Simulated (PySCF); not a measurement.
Excited-state calculation of C₅H₈ClF

C₅H₈ClF, computed with TDA B97-2/6-31++G**, vertical, gas phase, core orbitals frozen in the response (PySCF 2.14.0).

The geometry comes from this level: GFN2-xTB. It belongs to a series of runs on one base structure; here: B97-2/6-31++G**; 12 states, TDA; guess huckel.

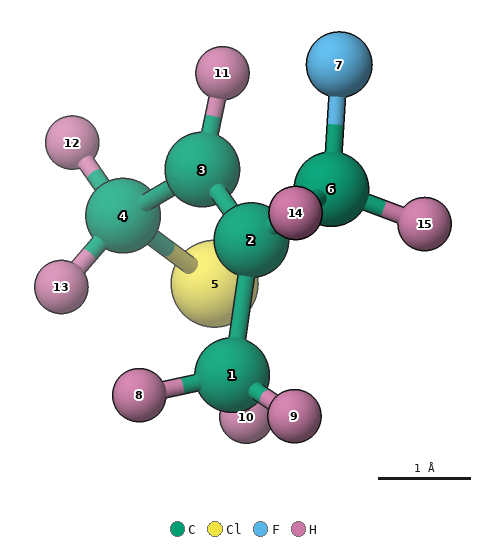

The input geometry (ball-and-stick view, seen at a tilt; atoms are numbered from 1 in the order of the input). Bond lengths as drawn: C–C 1.33 to 1.50 Å, C–Cl 1.81 Å, C–F 1.37 Å and C–H 1.08 to 1.10 Å.

Input file:
```
{"job": {"kind": "uv", "xc": "B97-2", "basis": "6-31++G**", "nstates": 12, "ntriplets": 2, "tda": true, "scf": {"guess": "huckel"}}, "charge": 0, "multiplicity": 1}
C     -0.605335     1.252577    -0.516867
C     -0.442663    -0.141475     0.011122
C      0.715547    -0.641125     0.432812
C      1.995162     0.115084     0.424232
Cl     2.696275     0.135906    -1.241038
C     -1.708497    -0.948362     0.034844
F     -1.542903    -2.176653     0.618522
H     -0.516778     1.977013     0.292800
H     -1.578919     1.378295    -0.983356
H      0.167139     1.471828    -1.250445
H      0.763749    -1.664883     0.772767
H      2.745531    -0.352356     1.058199
H      1.863625     1.160132     0.701831
H     -2.486484    -0.428265     0.608244
H     -2.069863    -1.129725    -0.985578
```

The first line tells a small driver script what to run in PySCF; the rest is the geometry in Å.

Machine: 1 CPU thread, shared host.

Command:
```bash
OMP_NUM_THREADS=1 python <driver script> task.json out
```

Output:
```
final grid: 122368 points
cycle   1  E = -747.0888692405  dE =  5.324e+00  |g| = 5.590e+00  |ddm| = 1.138e+01
cycle   2  E = -662.0900888115  dE =  8.500e+01  |g| = 1.228e+01  |ddm| = 3.211e+03
cycle   3  E = -742.3805877044  dE = -8.029e+01  |g| = 4.264e+00  |ddm| = 3.028e+03
cycle   4  E = -673.6097191719  dE =  6.877e+01  |g| = 1.235e+01  |ddm| = 7.282e+02
cycle   5  E = -714.9064411954  dE = -4.130e+01  |g| = 9.896e+00  |ddm| = 3.734e+02
cycle   6  E = -740.0280501290  dE = -2.512e+01  |g| = 6.338e+00  |ddm| = 5.533e+02
cycle   7  E = -746.5041872506  dE = -6.476e+00  |g| = 4.154e+00  |ddm| = 4.250e+02
cycle   8  E = -753.7583971339  dE = -7.254e+00  |g| = 2.048e+00  |ddm| = 5.722e+01
cycle   9  E = -755.0796072550  dE = -1.321e+00  |g| = 7.993e-01  |ddm| = 1.676e+01
cycle  10  E = -755.1749701168  dE = -9.536e-02  |g| = 7.074e-01  |ddm| = 8.172e+00
cycle  11  E = -755.2944407001  dE = -1.195e-01  |g| = 1.489e-01  |ddm| = 3.913e+00
cycle  12  E = -755.3006779312  dE = -6.237e-03  |g| = 1.019e-01  |ddm| = 1.125e+00
cycle  13  E = -755.3032652339  dE = -2.587e-03  |g| = 2.123e-02  |ddm| = 5.697e-01
cycle  14  E = -755.3033583186  dE = -9.308e-05  |g| = 1.191e-02  |ddm| = 1.063e-01
cycle  15  E = -755.3033947316  dE = -3.641e-05  |g| = 1.403e-03  |ddm| = 3.810e-02
cycle  16  E = -755.3033952180  dE = -4.864e-07  |g| = 5.793e-04  |ddm| = 1.007e-02
cycle  17  E = -755.3033952996  dE = -8.163e-08  |g| = 1.262e-04  |ddm| = 3.906e-03
cycle  18  E = -755.3033953032  dE = -3.592e-09  |g| = 5.861e-05  |ddm| = 6.416e-04
cycle  19  E = -755.3033953037  dE = -5.366e-10  |g| = 2.439e-05  |ddm| = 2.899e-04
converged SCF energy = -755.3033953037

Static polarisability (au): isotropic 72.339, principal 59.133 67.752 90.133

Singlet excitations
state   eV       nm        f      main configurations
  1   5.9834    207.2   0.12919   H->L 0.56, H->L+1 0.30
  2   6.2081    199.7   0.08466   H->L+1 0.62, H-2->L 0.19, H->L 0.14
  3   6.3045    196.7   0.00406   H-1->L 0.97
  4   6.4748    191.5   0.07555   H-2->L 0.66, H->L 0.12, H->L+2 0.12
  5   6.6503    186.4   0.08382   H->L+2 0.83
  6   6.7643    183.3   0.01444   H->L+3 0.97
  7   7.1457    173.5   0.01657   H->L+4 0.91
  8   7.2555    170.9   0.00792   H-1->L+1 0.84, H-1->L+2 0.14
  9   7.3101    169.6   0.02869   H->L+5 0.78, H->L+6 0.11
 10   7.3659    168.3   0.00978   H-2->L+1 0.79, H-2->L+2 0.10
 11   7.4976    165.4   0.02769   H->L+6 0.74, H->L+7 0.11
 12   7.6784    161.5   0.00187   H-3->L 0.88

Triplet excitations (Tamm-Dancoff, eV): 4.0584 5.8744
```

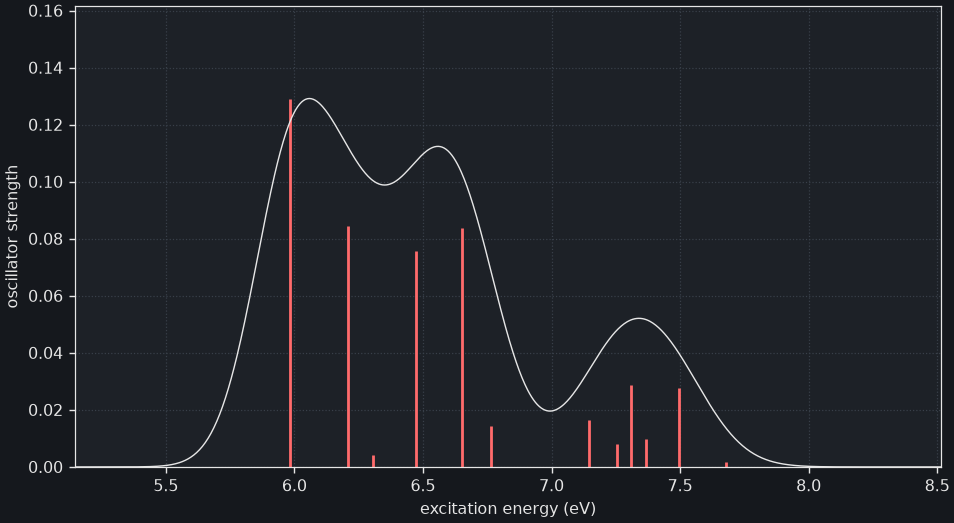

Computed excitations as sticks (degenerate states added up, dark ones marked on the axis), with a Gaussian envelope of 0.35 eV full width at half maximum, scaled to the tallest. Of the 12 states the lowest lies at 5.98 eV (f = 0.129); the strongest line is at 5.98 eV, or 207 nm (f = 0.129).

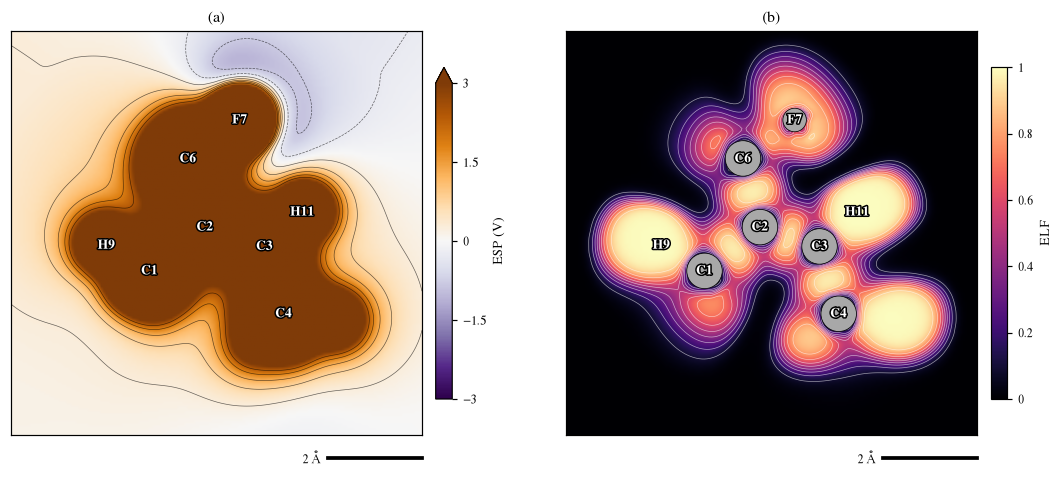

(a) molecular electrostatic potential; (b) electron localisation function on the plane of atoms C1, C2 and C3. Grey discs, where drawn, cover atomic cores. C–C (1.33 Å): the ELF peaks at about 0.90 between the atoms (a double or triple bond). C–F (1.37 Å): the ELF peaks at about 0.85 between the atoms (a shared but strongly polarised pair). C–H (1.08 Å): the ELF climbs to about 1 towards the hydrogen, as it does in any bond to H (a covalent bond by its length). C–C (1.49 Å): the ELF peaks at about 0.95 between the atoms (a shared electron pair).

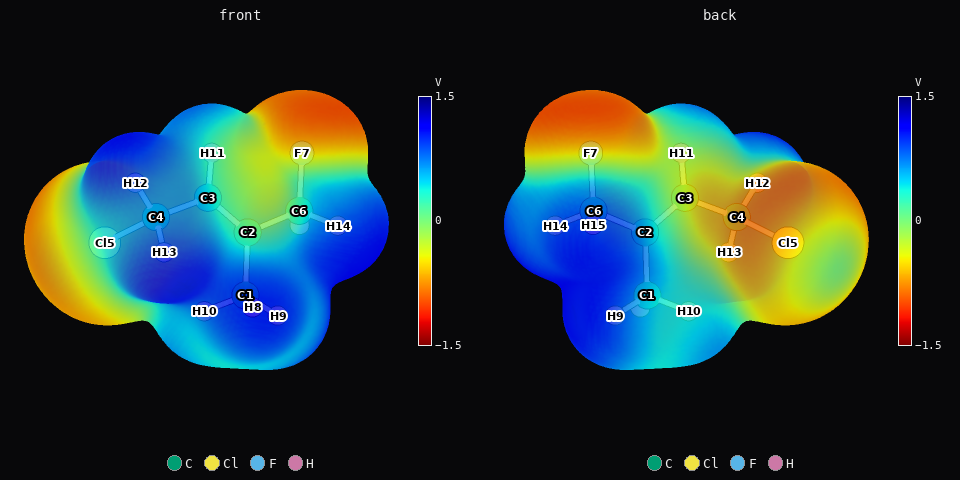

The molecular electrostatic potential painted on the density surface at 0.002 e/bohr³, seen at a tilt and from behind; the colour scale runs from red (negative) to blue (positive). A positive charge is drawn to the negative regions and a negative charge to the positive ones. Its dipole moment is 2.52 D.

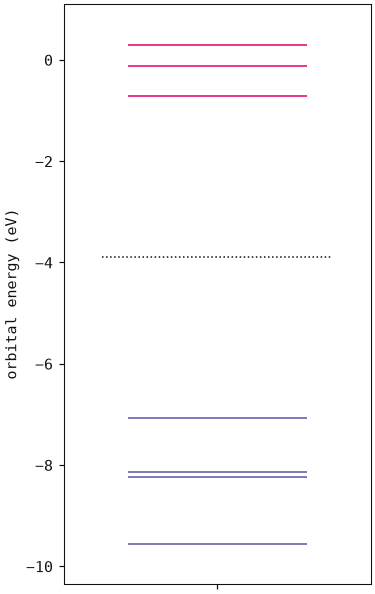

Orbital energies near the frontier; the dotted line parts filled from empty levels, and levels within 0.02 eV of each other stand side by side. Highest filled −7.07 eV, lowest empty −0.71 eV, 6.36 eV apart.

Summary:

```tsv
quantity	value
outcome	converged
total energy	−755.303395 hartree
HOMO	−7.07 eV
LUMO	−0.71 eV
dipole moment	2.52 D
mean polarisability	72.34 a.u.
lowest singlet excitation	5.98 eV
wall time	35 s
peak memory	0.85 GiB
```

Remarks:

Settings chosen away from the usual ones: B97-2/6-31++G**; 12 states, TDA; guess huckel.

Hardware used: one thread of Arm Neoverse V1. The machine was shared with other jobs.
